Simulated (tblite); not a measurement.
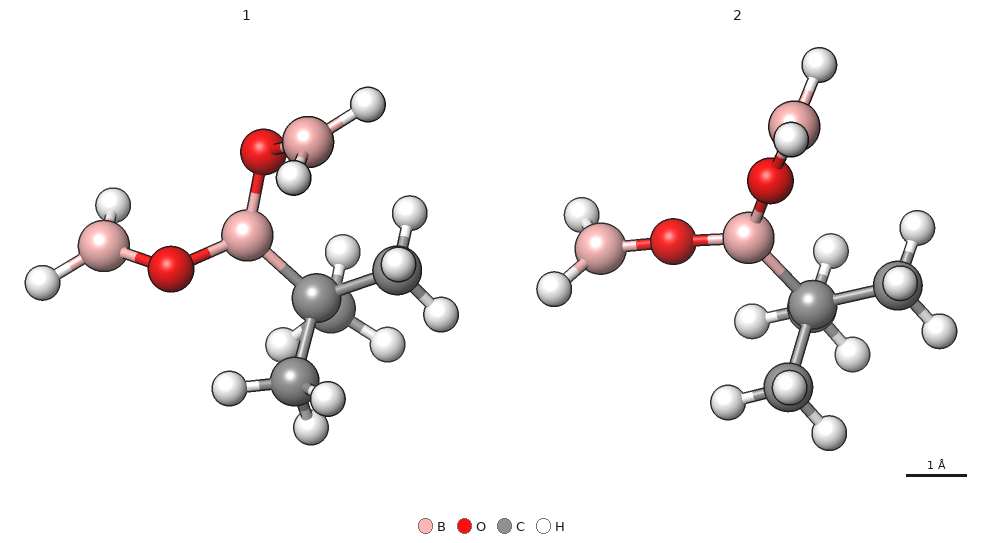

Two geometries of C₄H₁₃B₃O₂, drawn at one scale. One is the start of a relaxation, the other its converged end. A ball-and-stick model, seen at a tilt.

The calculation used GFN2-xTB geometry optimisation, gas phase in tblite. 

Which geometry has the lower energy?

Answer. Structure 2 is the relaxed one. The largest moves after the best rigid fit, 0.94 Å, are those of O and H atoms. By element the largest moves are H 0.94 Å, O 0.93 Å, B 0.43 Å, C 0.32 Å. Some distances before and after: B–O 1.477 → 1.299 Å, B–O 1.453 → 1.299 Å, B–O 1.465 → 1.327 Å, B–C 1.586 → 1.636 Å. Among the angles between lasting bonds that change: B–O–B 111.8° → 177.8°, B–O–B 113.0° → 177.0°, C–C–H 103.8° → 110.4°. Among other motions, groups turn about B–C by about 40°, C–C by about 40°. After 83 geometry steps the energy has fallen by 242.9 kJ/mol. Cost: 1.1 s on 1 thread of Arm Neoverse N1 (shared host).
